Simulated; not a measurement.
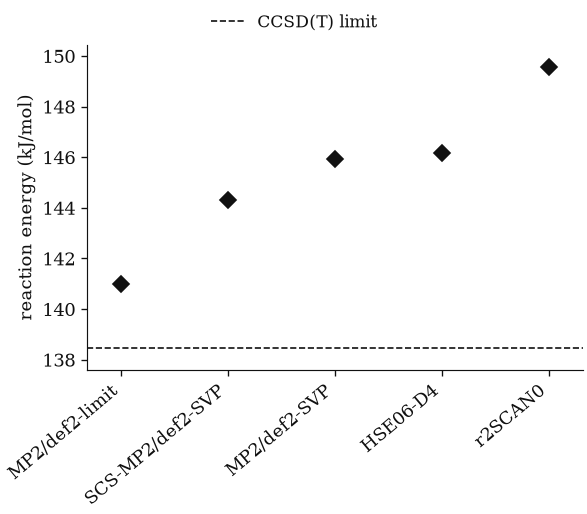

Electronic reaction energy of InN₂H₄Br ([NH2][In]([NH2])[Br]) + NH₃ (N) → InN₃H₆ ([NH2][In]([NH2])[NH2]) + HBr (Br) (SMILES in brackets) at several levels (functionals in def2-TZVPP unless a basis is named), isolated molecules at PBE0-D4 triple-zeta geometries, minima by their frequencies, no zero-point or thermal terms. The line is frozen-core CCSD(T) at the basis limit (MP2 extrapolated from triple and quadruple zeta, plus CCSD(T) less MP2 in a smaller set). No dispersion term is added to r2SCAN0. The distance of SCS-MP2/def2-SVP and MP2/def2-SVP to the limit includes basis error. Core potentials past Kr.

> What do zero-point energy and temperature add?

Zero-point change −12.0 kJ/mol; at 298.15 K and 1 bar the CCSD(T) limit plus thermal terms gives an enthalpy of reaction of 126.7 and a free energy of 127.1 kJ/mol (harmonic PBE0-D4 modes, ideal gas).

> Give the values.

| level | kJ/mol | less CCSD(T) limit |
| --- | --- | --- |
| MP2/def2-limit | 141.0 | 2.5 |
| SCS-MP2/def2-SVP | 144.3 | 5.8 |
| MP2/def2-SVP | 145.9 | 7.5 |
| HSE06-D4 | 146.2 | 7.7 |
| r2SCAN0 | 149.6 | 11.1 |
| CCSD(T) limit | 138.5 | 0.0 |

Caveats: no scalar relativity up to krypton; outer-core shells are correlated without core-valence functions, which makes the correlated values less sure; spin-orbit coupling is left out, and with In it can shift these values.
